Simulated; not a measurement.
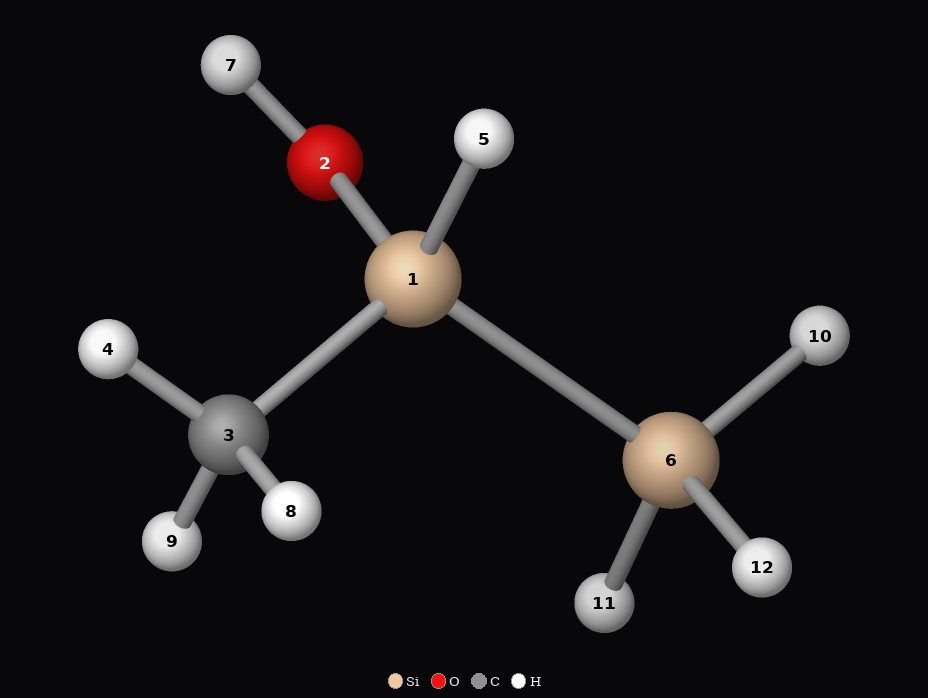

Numbered structure. Computed geometry: PBE0-D4/def2-TZVP optimisation.

> What is the geometry at C3?

C3 has 4 neighbours (Si1 at 1.87, H4 at 1.09, H8 at 1.09, H9 at 1.09 Å); the arrangement is tetrahedral.

> What is the geometry at Si1?

Si1 has 4 neighbours (O2 at 1.66, C3 at 1.87, H5 at 1.50, Si6 at 2.34 Å); the arrangement is tetrahedral.

> How are the neighbours of atom 2 arranged?

O2 has 2 neighbours (Si1 at 1.66, H7 at 0.96 Å); the arrangement is bent.

> What is the geometry at Si6?

Si6 has 4 neighbours (Si1 at 2.34, H10 at 1.49, H11 at 1.49, H12 at 1.49 Å); the arrangement is tetrahedral.

A run of the PBE0-D4/def2-TZVP calculation behind this (12 atoms in its input) took 59 s of wall time on 4 threads of Arm Neoverse V2. The host was shared, so the time is rough. The program was a development build.
